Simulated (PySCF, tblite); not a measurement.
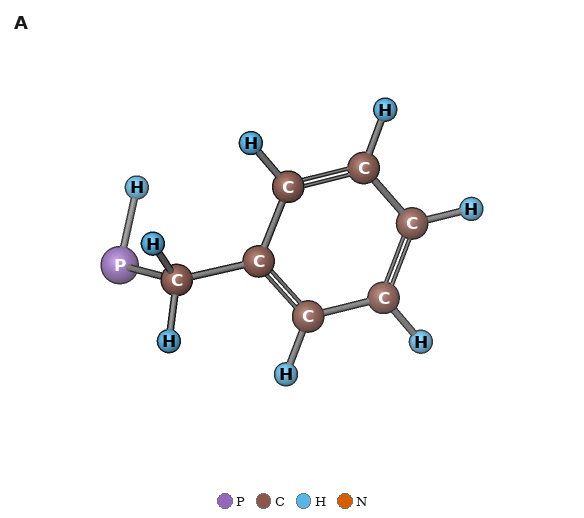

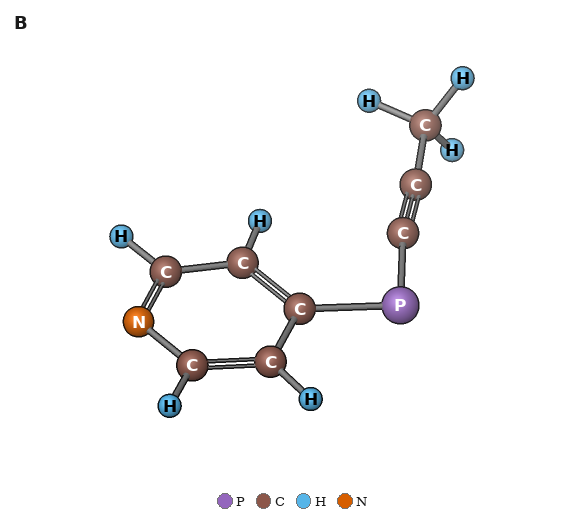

Two related species, optimised with GFN2-xTB; properties computed with PySCF 2.14.0. Both: charge −1, singlet.

**Identify both.**

A is C7H8P(-) ([PH-]Cc1ccccc1), B is C8H7NP(-) (CC#C[P-]c1ccncc1).

Compare them. With PBE0/pcSseg-1: shielding of P (ppm), Hirshfeld charge of P (e), IAO charge of P (e). With GFN2-xTB: mean P–C length (Å).

| quantity | A | B |
| --- | --- | --- |
| shielding of P (ppm) | 275.4 | 400.2 |
| Hirshfeld charge of P (e) | −0.49 | −0.22 |
| IAO charge of P (e) | −0.53 | −0.03 |
| mean P–C length (Å) | 1.891 | 1.754 |

Each is one conformer, and GFN2-xTB frequency runs at these geometries show minima.

The geometry is semi-empirical. Around P such bond lengths and angles can be off by a tenth of an ångström or more and by several degrees, and values that hang on the shape move with them.

Timing: 4 timed runs behind this (inputs of 16 to 17 atoms) took 0.44 to 42 s of wall time each, on one thread of Arm Neoverse V1 or Arm Neoverse V2. The hosts were shared with other jobs.
